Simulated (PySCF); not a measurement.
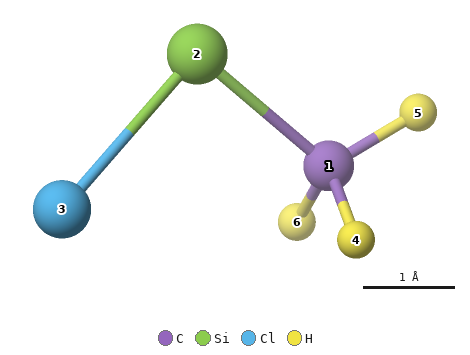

Fig. 1: The input geometry (ball-and-stick view, seen at a tilt; atoms are numbered from 1 in the order of the input).

# Run report: CH$_{3}$ClSi, excited-state calculation

The run: excited-state calculation of CH$_{3}$ClSi. Method and program: EOM-CCSD/STO-3G, RHF (PySCF 2.14.0).

The geometry was optimised with mPWPW91/MINAO.

What the program printed
```
converged SCF energy = -779.31183198663
E(CCSD) = -779.4470794980415  E_corr = -0.1352475114117274
total energy: -779.44707950 hartree
EOM-EE-CCSD roots (eV)
  1     2.1736
  2     5.2651
  3     5.3771
```

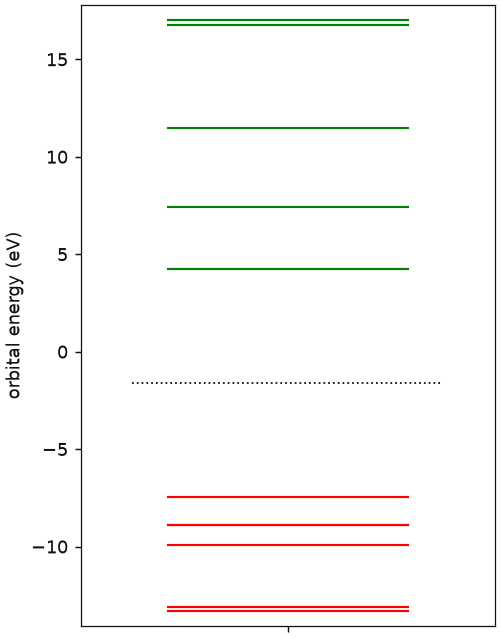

Fig. 2: Orbital energies near the frontier (SCF reference); the dotted line parts filled from empty levels, and levels within 0.02 eV of each other stand side by side. Highest filled −7.48 eV, lowest empty 4.23 eV, 11.71 eV apart.

This output came from the following input.

The input (input.py)
```python
# C[Si]Cl
import numpy
from pyscf import gto, cc

mol = gto.M(
    atom=[
    ('C', (-0.458371, 0.402694, -0.146799)),
    ('Si', (0.150545, -0.749783, 1.402098)),
    ('Cl', (2.063248, -1.576627, 0.312224)),
    ('H', (0.397213, 1.151460, -0.516856)),
    ('H', (-1.420813, 1.056106, 0.125454)),
    ('H', (-0.739084, -0.258637, -1.104112)),
],
    cart=True,
    spin=0,
    basis='sto-3g',
    max_memory=1860,
    verbose=3,
)

mf = mol.RHF()
mf.kernel()

mycc = cc.CCSD(mf, frozen=11)
mycc.kernel()
e_final = mycc.e_tot
print(f'total energy: {e_final:.8f} hartree')

e, vec = mycc.eomee_ccsd_triplet(nroots=3)
roots = numpy.atleast_1d(e) * 27.211386
print('EOM-EE-CCSD roots (eV)')
for i, w in enumerate(roots, 1):
    print('%3d %10.4f' % (i, w))
```

Run as:
```bash
OMP_NUM_THREADS=1 python input.py
```

Results in brief

| quantity | value |
| --- | --- |
| outcome | converged |
| total energy | −779.447079 hartree |
| SCF energy | −779.311832 hartree |
| correlation energy | −0.135248 hartree |
| basis functions | 26 |
| T1 diagnostic | 0.012 |
| HOMO of the SCF reference | −7.48 eV |
| LUMO of the SCF reference | 4.23 eV |
| hardware | 1 thread of Intel Xeon @ 2.50GHz (Skylake/Cascade Lake), 189 GiB of memory available, shared host |
| wall time | 2.8 s |
| peak memory | 0.12 GiB |
